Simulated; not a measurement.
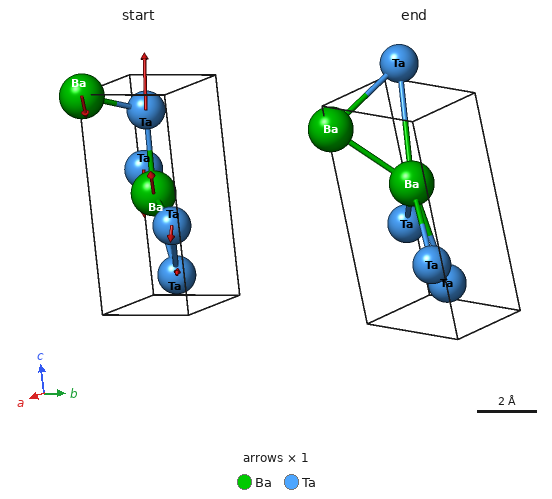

The structure of crystalline BaTa2 (built on the fluorite_225 type) (coarse preliminary run) before (left) and after (right) a relaxation, at one scale. The red arrows give the displacements (the part carried along by the change of the cell is left out), at their true length.

The picture is a ball-and-stick view of the cell of the calculation, reduced to other axes, seen slightly off an axis. Lengths and directions refer to the drawn axes.

All numbers below come from DFT PBE, scalar-relativistic, plane waves, PAW. (plane-wave cutoff 420 eV; k-point mesh 6 × 6 × 6; occupations gaussian; smearing width 0.1 eV; no spin polarisation; cell and atoms relaxed; force threshold 0.015 eV/Å; at most 120 steps)

> Describe what moved and what it gained.

The run was cut off at its time limit before the relaxation converged, so the last structure is only a point on the way. The atom that moves furthest relative to the cell is a Ta atom (2.02 Å along [−1 0 1]). By element the largest moves are Ta 2.02 Å, Ba 1.07 Å. The drawn cell changes as follows: a 4.613 → 5.021 Å (+8.8 %), b 4.709 → 4.768 Å (+1.3 %), c 8.192 → 8.004 Å (−2.3 %), α 75.7° → 88.7°, β 74.6° → 78.9°, γ 61.1° → 65.2°; the volume changes by +14.6 %. Near-neighbour distances that change, for instance: Ta–Ta 5.560 → 2.459 Å, Ta–Ta 3.353 → 5.761 Å, Ta–Ta 4.768 → 2.735 Å, Ta–Ta 5.006 → 3.267 Å. New bonds form: Ba–Ba (4.47 → 3.33 Å), Ba–Ba (4.72 → 3.38 Å), Ta–Ta (3.56 → 2.86 Å), Ta–Ta (4.29 → 2.72 Å). Among the angles between lasting bonds that change: Ba–Ta–Ta 130.5° → 73.3°, Ba–Ta–Ta 123.4° → 157.2°, Ba–Ta–Ta 123.1° → 155.8°. The space group stays P1 (No. 1). The energy falls by 10.409 eV per cell of the calculation in 11 geometry steps. The largest force component goes from 1.5 to 0.97 eV/Å. Pressure: 2.96 GPa at the start and 1.20 GPa at the end. The run took 16 min on 1 thread of Intel(R) Xeon(R) Platinum 8375C CPU @ 2.90GHz (Ice Lake) (shared host), peak memory 0.81 GiB.
